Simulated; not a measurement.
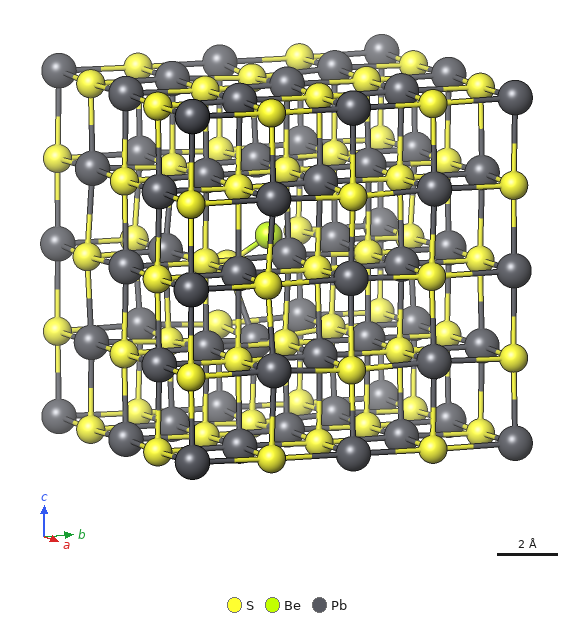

Figure 1. The structure (ball-and-stick view of the cell of the calculation, seen slightly off an axis). An atom can appear more than once, as a periodic image.

Single-point calculation, with input and output: BePb$_{32}$S$_{32}$ (part 1 of 2)

- system: BePb$_{32}$S$_{32}$ (defect cell, 65 atoms in the cell)
- method: DFT, HSE06, PAW, plane waves (unnamed code)

Input file:
```yaml
crystal:
  lattice:
    - [11.800000, 0.000000, 0.000000]
    - [0.000000, 11.800000, 0.000000]
    - [0.000000, 0.000000, 11.800000]
  atoms:
    - { symbol: S, position: [0.247786, 0.996487, 0.996401] }
    - { symbol: S, position: [0.246730, 0.985896, 0.496655] }
    - { symbol: S, position: [0.246692, 0.496751, 0.985790] }
    - { symbol: S, position: [0.747609, 0.997532, 0.997599] }
    - { symbol: S, position: [0.746562, 0.996460, 0.497832] }
    - { symbol: S, position: [0.746408, 0.497733, 0.996505] }
    - { symbol: S, position: [0.735637, 0.496622, 0.496751] }
    - { symbol: S, position: [0.996802, 0.246803, 0.997120] }
    - { symbol: S, position: [0.988501, 0.238579, 0.498435] }
    - { symbol: S, position: [0.997838, 0.746918, 0.997125] }
    - { symbol: S, position: [0.000354, 0.741667, 0.497752] }
    - { symbol: S, position: [0.497039, 0.247892, 0.997098] }
    - { symbol: S, position: [0.491484, 0.250223, 0.497722] }
    - { symbol: S, position: [0.497782, 0.747684, 0.997662] }
    - { symbol: S, position: [0.501140, 0.751202, 0.497429] }
    - { symbol: S, position: [0.996797, 0.997198, 0.246768] }
    - { symbol: S, position: [0.997965, 0.997017, 0.746939] }
    - { symbol: S, position: [0.988345, 0.498463, 0.238643] }
    - { symbol: S, position: [0.000134, 0.497617, 0.741660] }
    - { symbol: S, position: [0.496983, 0.997159, 0.247887] }
    - { symbol: S, position: [0.497813, 0.997556, 0.747720] }
    - { symbol: S, position: [0.491343, 0.497685, 0.250301] }
    - { symbol: S, position: [0.500887, 0.497296, 0.751114] }
    - { symbol: S, position: [0.248410, 0.238512, 0.238592] }
    - { symbol: S, position: [0.247670, 0.250164, 0.741689] }
    - { symbol: S, position: [0.247643, 0.741559, 0.250302] }
    - { symbol: S, position: [0.247490, 0.750832, 0.751068] }
    - { symbol: S, position: [0.747105, 0.246731, 0.246913] }
    - { symbol: S, position: [0.747165, 0.247770, 0.747140] }
    - { symbol: S, position: [0.747031, 0.746856, 0.248002] }
    - { symbol: S, position: [0.747709, 0.747584, 0.747875] }
    - { symbol: S, position: [0.192660, 0.442635, 0.442574] }
    - { symbol: Be, position: [0.282970, 0.533373, 0.533017] }
    - { symbol: Pb, position: [0.999679, 0.000852, 0.000930] }
    - { symbol: Pb, position: [0.998253, 0.997835, 0.499867] }
    - { symbol: Pb, position: [0.998267, 0.499845, 0.997904] }
    - { symbol: Pb, position: [0.975719, 0.501995, 0.502099] }
    - { symbol: Pb, position: [0.500802, 0.001243, 0.001265] }
    - { symbol: Pb, position: [0.502011, 0.001180, 0.500172] }
    - { symbol: Pb, position: [0.501855, 0.500151, 0.001162] }
    - { symbol: Pb, position: [0.499128, 0.506525, 0.506462] }
    - { symbol: Pb, position: [0.249939, 0.248208, 0.997832] }
    - { symbol: Pb, position: [0.251989, 0.225828, 0.502074] }
    - { symbol: Pb, position: [0.250166, 0.751877, 0.001102] }
    - { symbol: Pb, position: [0.256837, 0.749435, 0.506333] }
    - { symbol: Pb, position: [0.750845, 0.249762, 0.000877] }
    - { symbol: Pb, position: [0.747838, 0.248297, 0.499895] }
    - { symbol: Pb, position: [0.751355, 0.750942, 0.001190] }
    - { symbol: Pb, position: [0.751443, 0.751893, 0.500005] }
    - { symbol: Pb, position: [0.249843, 0.997925, 0.248208] }
    - { symbol: Pb, position: [0.250030, 0.001198, 0.751948] }
    - { symbol: Pb, position: [0.251902, 0.502394, 0.225749] }
    - { symbol: Pb, position: [0.256504, 0.506303, 0.749218] }
    - { symbol: Pb, position: [0.750744, 0.000975, 0.249680] }
    - { symbol: Pb, position: [0.751195, 0.001301, 0.750835] }
    - { symbol: Pb, position: [0.747688, 0.499961, 0.248149] }
    - { symbol: Pb, position: [0.751131, 0.500324, 0.751927] }
    - { symbol: Pb, position: [0.002106, 0.252229, 0.252089] }
    - { symbol: Pb, position: [0.001262, 0.251488, 0.748637] }
    - { symbol: Pb, position: [0.001348, 0.748715, 0.251405] }
    - { symbol: Pb, position: [0.001028, 0.750433, 0.750337] }
    - { symbol: Pb, position: [0.498425, 0.251530, 0.251460] }
    - { symbol: Pb, position: [0.500391, 0.250934, 0.750345] }
    - { symbol: Pb, position: [0.500464, 0.750485, 0.250848] }
    - { symbol: Pb, position: [0.502643, 0.752772, 0.752661] }
  symmetry: { detect: false }
kpoints:
  mp_grid: { grid: [1, 1, 1], shift: [0.25, 0.25, 0.25] }
hamiltonian:
  xc: hse06
scf:
  occupations: { method: fermi_dirac, width: 0.01 }
output:
  forces: true
  eigenvalues: true
  populations: true
  eigenstates: { kpoints: [[0.25, 0.25, 0.25]], e_range: [-6.0, 6.0], localisation: true }
```

Run on 1 × NVIDIA H100 80GB HBM3, 4 threads of AMD EPYC, 45 GiB of memory available, shared host.

Command:
```bash
dft run in.yaml --threads 4 --pin off --max-ram 42750MiB --runs-dir r --events-out ev --progress --plain --backend cuda --devices 0, --max-vram 37GiB
```

Log:
```
Pseudopotentials: kind: paw
Functional definition: HSE06
  parameter a = 0.25
  parameter omega = 0.11/bohr
  exchange = pbe_x - a*pbe_x_sr(omega) + a*exact_x_sr(omega)
  correlation = pbe_c
Crystal: 65 atoms, lattice volume = 1643.032 Å³
Basis set: ecut = 420 eV, 31967 PW (Γ), exchange–correlation on 160×160×160 points (8 copies of the dense FFT grid, shifted against one another)
Bands: 386, of which v1, the nominal top of the filled ones, is band 321 counted from 1 (320 counted from 0)
Symmetry: 1 space group operations
k-points: 1
Non-local potential: S, projectors of the file, l = 0: 2, l = 1: 2, l = 2: 2
Non-local potential: Be, projectors of the file, l = 0: 2, l = 1: 2, l = 2: 1
Non-local potential: Pb, projectors of the file, l = 0: 2, l = 1: 2, l = 2: 2, l = 3: 2
PAW form: soft (Blöchl's): semilocal exchange-correlation on the pseudo side does not see the compensation charge
PAW frozen core: S, regenerated for the run's functional, and the local potential with it (the file was generated under x = pbe(κ = 0.804, μ = 0.2195149727645171), c = pbe(β = 0.06672455060314922))
PAW frozen core: Be, regenerated for the run's functional, and the local potential with it (the file was generated under x = pbe(κ = 0.804, μ = 0.2195149727645171), c = pbe(β = 0.06672455060314922))
PAW frozen core: Pb, regenerated for the run's functional, and the local potential with it (the file was generated under x = pbe(κ = 0.804, μ = 0.2195149727645171), c = pbe(β = 0.06672455060314922))
PAW one-centre angular grid: S, 110 points (default); XC on 64 Gauss nodes
PAW one-centre angular grid: Be, 110 points (default); XC on 64 Gauss nodes
PAW one-centre angular grid: Pb, 590 points (default); XC on 64 Gauss nodes
Initial density: superposition of atomic densities (neutral atoms: chi_scale 0, normalization atom), corrected by the library's trained network
Initial wavefunctions: pseudopotential atomic-orbital guess
Functional: x = pbe(κ = 0.804, μ = 0.2195149727645171), c = pbe(β = 0.06672455060314922), warm-up for x = pbe(κ = 0.804, μ = 0.2195149727645171) + 0.25 (exact − pbe) at short range (hse, ω = 0.20786987370883472 Å⁻¹), c = pbe(β = 0.06672455060314922); HSE06 as pw.x's `hse` composes it (authors' and Libxc's form: `xc: wpbeh`)
SCF iter   1: F=—  HF=-409995.861128 eV  |F-HF|=—  |Δ(HF+E_count)|=         —  Δρ=1.52e-3  dr2=8.73e-2  ethr=1.77e-3  ⟨swp⟩=20.0  Hψ=1784  notcnv=9
preconditioner: auto → none  [insulator: Δε(μ)=1.148 eV  Ē_g=14.034 eV  σ=0.010 eV  W_gap=1.00  n_scr=364 (ndim 8)  ℏωp=23.2 eV  f_vac=0.000  D(μ)=0.00/eV (n_scr^D=0)]
SCF iter   2: F=—  HF=-409995.862756 eV  |F-HF|=—  |Δ(HF+E_count)|=   1.63e-3  Δρ=6.63e-4  dr2=1.37e-2  ethr=1.36e-5  ⟨swp⟩=14.0  Hψ=1389  notcnv=0  defer=18
SCF iter   3: F=—  HF=-409995.862419 eV  |F-HF|=—  |Δ(HF+E_count)|=   3.37e-4  Δρ=3.05e-4  dr2=6.17e-3  ethr=2.13e-6  ⟨swp⟩=8.0  Hψ=1212  notcnv=0  defer=17
iter 4 solved again at ethr=3.66e-8 eV; its pass at ethr=9.62e-7 eV (dr2=2.35e-4 eV) is discarded
SCF iter   4: F=—  HF=-409995.861818 eV  |F-HF|=—  |Δ(HF+E_count)|=   6.02e-4  Δρ=1.29e-4  dr2=3.87e-4  ethr=3.66e-8  ⟨swp⟩=7.0  Hψ=2087  notcnv=0  defer=17
eigensolver tolerance schedule calibrated: the retry pair's looser diagonalisation under-reported the residual by θ = 0.39 (0.28/decade); ethr = c·dr2/N_el runs at the constant in force after the calibration composes with the one it found (an armed cap, an earlier calibration), c = 1.3e-2
SCF iter   5: F=-409995.861895 eV  HF=-409995.861911 eV  |F-HF|=1.56e-5  |Δ(HF+E_count)|=   9.35e-5  Δρ=5.09e-5  dr2=7.09e-5  ethr=7.85e-9  ⟨swp⟩=7.0  Hψ=1314  notcnv=0  defer=16
SCF 1 stopped early in 5 iterations: F = -409995.861895 eV  dr2 = 7.09e-5
  greatest PAW one-centre occupation: 0.981 electrons in one spin orbital (limit 2), on the Pb atom at site 58 (counted from 0), in its partial waves of l = 2
Initial density: handed on by an earlier stage of this run
Initial wavefunctions: those handed on with the density
Functional: x = pbe(κ = 0.804, μ = 0.2195149727645171) + 0.25 (exact − pbe) at short range (hse, ω = 0.20786987370883472 Å⁻¹), c = pbe(β = 0.06672455060314922); HSE06 as pw.x's `hse` composes it (authors' and Libxc's form: `xc: wpbeh`)
Exchange kernel: α = 0.2500, screened, ω = 0.2079 Å⁻¹, Wigner–Seitz truncation, v(0) = 973.8252 eV·Å³, q-mesh 1×1×1, nearest image of the exchange supercell L = 11.80 Å, pair-density grid 54×54×54, without the augmentation charges, whose exchange is taken in its separable form (sized by the pseudopotential files, 80×80×80 at the most)
Frozen-core exchange: fock
SCF iter   1: F=—  HF=-410129.035144 eV  |F-HF|=—  |Δ(HF+E_count)|=         —  Δρ=5.62e-3  dr2=3.77e-1  ethr=1.10e-7  ⟨swp⟩=20.0  Hψ=2601  notcnv=0
preconditioner: auto → none  [insulator: Δε(μ)=1.548 eV  Ē_g=15.857 eV  σ=0.010 eV  W_gap=1.00  n_scr=364 (ndim 8)  ℏωp=23.2 eV  f_vac=0.000  D(μ)=0.00/eV (n_scr^D=0)]
SCF iter   2: F=—  HF=-410128.913180 eV  |F-HF|=—  |Δ(HF+E_count)|=   1.22e-1  Δρ=1.83e-3  dr2=5.64e-2  ethr=1.10e-7  ⟨swp⟩=6.0  Hψ=1670  notcnv=0
SCF iter   3: F=—  HF=-410129.061372 eV  |F-HF|=—  |Δ(HF+E_count)|=   1.48e-1  Δρ=1.06e-3  dr2=4.09e-2  ethr=1.10e-7  ⟨swp⟩=8.0  Hψ=1795  notcnv=0
SCF iter   4: F=—  HF=-410129.062806 eV  |F-HF|=—  |Δ(HF+E_count)|=   1.43e-3  Δρ=6.50e-4  dr2=6.15e-2  ethr=1.10e-7  ⟨swp⟩=8.0  Hψ=1833  notcnv=0
SCF iter   5: F=—  HF=-410129.051163 eV  |F-HF|=—  |Δ(HF+E_count)|=   1.16e-2  Δρ=1.40e-4  dr2=1.02e-3  ethr=1.10e-7  ⟨swp⟩=6.0  Hψ=1681  notcnv=0
SCF iter   6: F=—  HF=-410129.053593 eV  |F-HF|=—  |Δ(HF+E_count)|=   2.43e-3  Δρ=1.19e-4  dr2=4.01e-4  ethr=1.43e-8  ⟨swp⟩=6.0  Hψ=1387  notcnv=0
SCF iter   7: F=-410129.053494 eV  HF=-410129.053501 eV  |F-HF|=6.17e-6  |Δ(HF+E_count)|=   9.28e-5  Δρ=3.42e-5  dr2=4.27e-5  ethr=7.60e-9  ⟨swp⟩=5.0  Hψ=1010  notcnv=0
SCF 2 stopped early in 7 iterations: F = -410129.053494 eV  dr2 = 4.27e-5
  Residual-converged pass: ⟨swp⟩=4.0  Hψ=1150  notcnv=0  max |occ|·‖R‖ = 6.2e-6 eV (tolerance 6.7e-6 eV)  dr2=4.07e-5  dr2_onsite=1.69e-6  max |Δocc| = 0.0e0
  greatest PAW one-centre occupation: 0.982 electrons in one spin orbital (limit 2), on the Pb atom at site 58 (counted from 0), in its partial waves of l = 2
hybrid outer 1: dexx = +1.671e-1 eV, tail = 4.99e-4 eV
SCF iter   1: F=—  HF=-410129.047710 eV  |F-HF|=—  |Δ(HF+E_count)|=         —  Δρ=4.32e-5  dr2=4.98e-5  ethr=3.88e-7  ⟨swp⟩=12.0  Hψ=925  notcnv=0
preconditioner: auto → none  [insulator: Δε(μ)=1.560 eV  Ē_g=15.829 eV  σ=0.010 eV  W_gap=1.00  n_scr=364 (ndim 8)  ℏωp=23.2 eV  f_vac=0.000  D(μ)=0.00/eV (n_scr^D=0)]
SCF iter   2: F=—  HF=-410129.047736 eV  |F-HF|=—  |Δ(HF+E_count)|=   2.61e-5  Δρ=1.36e-5  dr2=7.13e-6  ethr=7.93e-10  ⟨swp⟩=5.0  Hψ=1562  notcnv=0
SCF iter   3: F=—  HF=-410129.047742 eV  |F-HF|=—  |Δ(HF+E_count)|=   5.85e-6  Δρ=1.08e-5  dr2=2.84e-6  ethr=1.19e-10  ⟨swp⟩=7.0  Hψ=1413  notcnv=0  defer=10
SCF iter   4: F=—  HF=-410129.047742 eV  |F-HF|=—  |Δ(HF+E_count)|=   2.81e-7  Δρ=4.14e-6  dr2=2.35e-7  ethr=5.13e-11  ⟨swp⟩=6.0  Hψ=1201  notcnv=0
SCF iter   5: F=—  HF=-410129.047742 eV  |F-HF|=—  |Δ(HF+E_count)|=   3.09e-7  Δρ=2.53e-6  dr2=3.76e-7  ethr=3.98e-12  ⟨swp⟩=7.0  Hψ=1481  notcnv=0  defer=15
SCF iter   6: F=—  HF=-410129.047742 eV  |F-HF|=—  |Δ(HF+E_count)|=   3.93e-8  Δρ=9.13e-7  dr2=7.89e-8  ethr=3.98e-12  ⟨swp⟩=7.0  Hψ=1382  notcnv=0  defer=1
SCF iter   7: F=-410129.047742 eV  HF=-410129.047742 eV  |F-HF|=3.14e-9  |Δ(HF+E_count)|=   1.55e-8  Δρ=2.41e-7  dr2=4.18e-9  ethr=1.46e-12  ⟨swp⟩=5.0  Hψ=918  notcnv=0
SCF 3 converged in 7 iterations: F = -410129.047742 eV  dr2 = 4.18e-9
  Residual-converged pass: ⟨swp⟩=3.0  Hψ=723  notcnv=0  max |occ|·‖R‖ = 1.9e-6 eV (tolerance 2.5e-6 eV)  dr2=4.11e-9  dr2_onsite=1.09e-10  max |Δocc| = 0.0e0
hybrid outer 2: dexx = +6.244e-6 eV, tail = 1.22e-7 eV, Δε = 2.57e-3 eV (about 6.11e-5 eV left of the loop's levels), ΔF = 9.46e-3 eV/Å (tail 1.35e-3)
SCF iter   1: F=—  HF=-410129.047741 eV  |F-HF|=—  |Δ(HF+E_count)|=         —  Δρ=6.57e-7  dr2=5.37e-9  ethr=9.50e-11  ⟨swp⟩=20.0  Hψ=1215  notcnv=3
SCF iter   2: F=-410129.047741 eV  HF=-410129.047741 eV  |F-HF|=1.16e-9  |Δ(HF+E_count)|=   6.11e-9  Δρ=1.74e-7  dr2=1.81e-9  ethr=1.54e-12 (applied; sched 1.00e-12)  ⟨swp⟩=5.0  Hψ=1127  notcnv=0
SCF 4 converged in 2 iterations: F = -410129.047741 eV  dr2 = 1.81e-9
  Residual-converged pass: ⟨swp⟩=4.0  Hψ=639  notcnv=0  max |occ|·‖R‖ = 1.9e-6 eV (tolerance 2.2e-6 eV)  dr2=2.00e-9  dr2_onsite=6.16e-11  max |Δocc| = 0.0e0
```

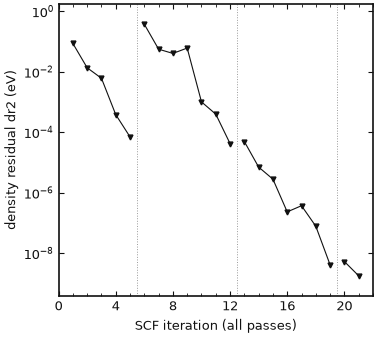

Figure 2. Convergence of the self-consistent field: density residual dr2 against the SCF iteration. The run starts with a semilocal functional; after that each stretch between dotted lines is one SCF of the hybrid functional between two exact rebuilds of the exchange operator by the outer loop. Early passes are stopped at a loose threshold. The passes take 5, 7, 7 and 2 iterations.

Time and hardware: the HSE06 single point behind this (65 atoms in its input) took 58 s on one NVIDIA H100 GPU, with 4 threads of AMD EPYC 7R13. The machine was shared, so the time is rough. The unnamed code was a development build.
